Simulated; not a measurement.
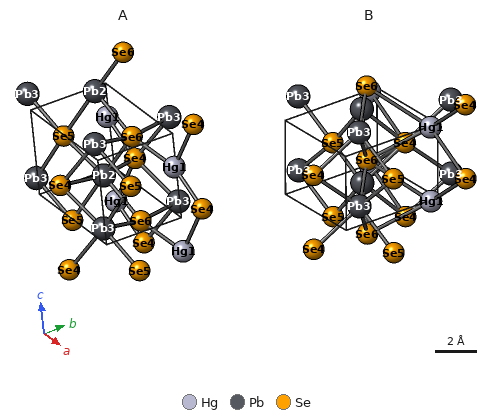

Two geometries of crystalline HgPb$_{2}$Se$_{3}$ (built on the YB2Ru3-191 type type), drawn at one scale. One is the start of a relaxation, the other its converged end. The picture is a ball-and-stick view of the cell of the calculation, seen slightly off an axis.

Computed with DFT, PBEsol, plane waves, PAW. (plane-wave cutoff 420 eV; k-point mesh 6 × 6 × 4; occupations fermi dirac; smearing width 0.05 eV; no spin polarisation; cell and atoms relaxed; force threshold 0.01 eV/Å; at most 120 steps)

Q: Which geometry has the lower energy?

A: Structure A is the relaxed one. Case: shaken. The atom that moves furthest relative to the cell is Se6 (1.78 Å roughly along [1 1 2]). Largest moves by element: Se 1.78 Å, Hg 1.56 Å, Pb 1.04 Å. The drawn cell changes as follows: a 7.510 → 7.142 Å (−4.9 %), b 7.542 → 6.148 Å (−18.5 %), c 3.771 → 4.255 Å (+12.9 %), β 90.8° → 104.2°, γ 119.5° → 115.0°; the volume changes by −12.1 %. Some distances before and after: Pb3–Se6 6.053 → 3.227 Å, Pb2–Se4 5.986 → 3.218 Å, Hg1–Se6 3.760 → 6.208 Å, Pb3–Se6 (another image) 2.829 → 4.989 Å. New bonds form, among them: Hg1–Se5 (4.52 → 2.78 Å). Bonds break, among them: Pb2–Se4 (2.99 → 4.98 Å), Pb3–Se6 (2.83 → 4.99 Å). Bond angles that change, for instance: Pb2–Se4–Pb3 178.8° → 92.5°, Pb2–Se6–Pb3 166.6° → 94.2°, Se4–Pb2–Se5 137.9° → 91.9°. The space group stays P1 (No. 1). The energy falls by 427 meV per atom in 35 accepted moves (40 points after the start). The largest force component goes from 1.8 to 0.0031 eV/Å. Pressure: 1.86 GPa at the start and 0.00 GPa at the end. The line search rejected the trial steps at points 17, 25, 31 of the run. The SCF was repeated twice at an unchanged geometry on a basis and grid sized afresh for the cell, which shifted the energy by 2.7 meV per atom at most. The run took 24 min on 2 threads of Arm Neoverse V2 (shared host), peak memory 1.1 GiB.
